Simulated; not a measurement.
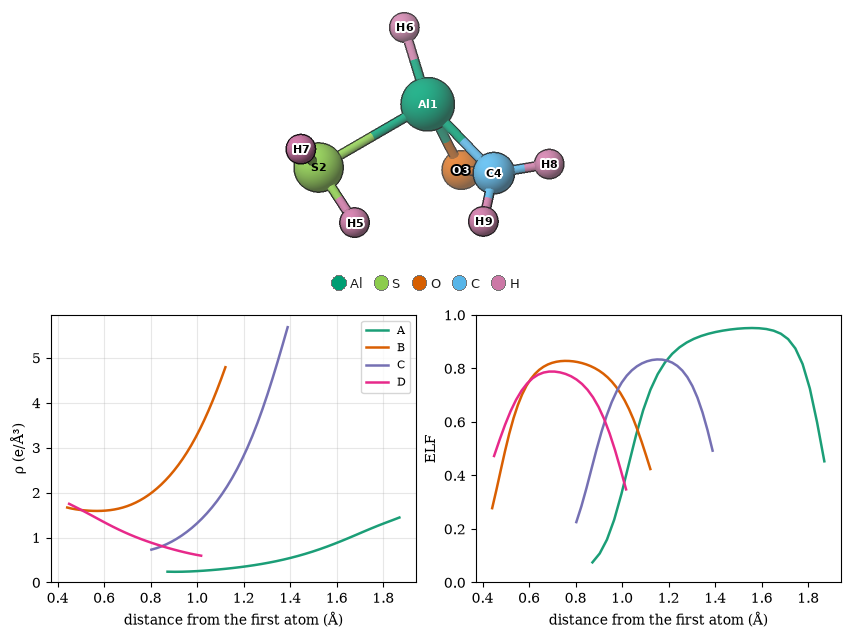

CH₅AlOS. Total electron density and ELF along straight lines between neighbouring atoms. The curves leave out the atomic cores. The structure is drawn too.

The product side of a reaction path; geometry: PBE0-D4/def2-TZVP.

All numbers below come from RKS PBE0-D4/def2-TZVPP.

```yaml
atoms:
  - { symbol: Al, position_ang: [-0.4044, -0.9189, 0.3711] }
  - { symbol: S, position_ang: [0.9602, -0.5612, -1.6834] }
  - { symbol: O, position_ang: [-1.5416, 0.3225, -0.0524] }
  - { symbol: C, position_ang: [-0.6386, 0.8577, 0.9773] }
  - { symbol: H, position_ang: [1.0359, 0.7524, -1.4104] }
  - { symbol: H, position_ang: [-0.4132, -2.4830, 0.5609] }
  - { symbol: H, position_ang: [2.2254, -0.8000, -1.2916] }
  - { symbol: H, position_ang: [-1.1656, 1.1117, 1.8996] }
  - { symbol: H, position_ang: [-0.0582, 1.7189, 0.6287] }
```

**Which curve belongs to which contact (Al–O, Al–S, C–Al and C–O)? The first atom named is at distance zero.**

Curve A: Al–S (2.49 Å): ρ at the midpoint is about 0.39 e/Å³, with its minimum of 0.24 e/Å³ about 0.9 Å from Al; the ELF peaks at about 0.95 in the valence shell of S, 0.9 Å from its nucleus, and is about 0.90 at the midpoint. Curve B: C–O (1.47 Å): ρ at the midpoint is about 1.8 e/Å³, with its minimum of 1.6 e/Å³ about 0.6 Å from C; the ELF peaks at about 0.85 between the atoms; a shared but strongly polarised pair. Curve C: Al–O (1.74 Å): ρ is about 0.85 e/Å³ halfway; the ELF peaks at about 0.85 in the valence shell of O, 0.6 Å from its nucleus, and is about 0.40 at the midpoint. Curve D: C–Al (1.89 Å): the density is about 0.67 e/Å³ at the midpoint; the ELF peaks at about 0.80 in the valence shell of C, 0.7 Å from its nucleus, and is about 0.55 at the midpoint.

Run time: the PBE0-D4/def2-TZVPP run behind this (9 atoms in its input) took 1.9 s of wall time on 4 threads of Arm Neoverse V2. Command: `dft run in.yaml --threads 4 --pin off --events-out ev --progress --plain --max-ram 9574MiB`. The host was shared, so the time is rough. The program was a development build.
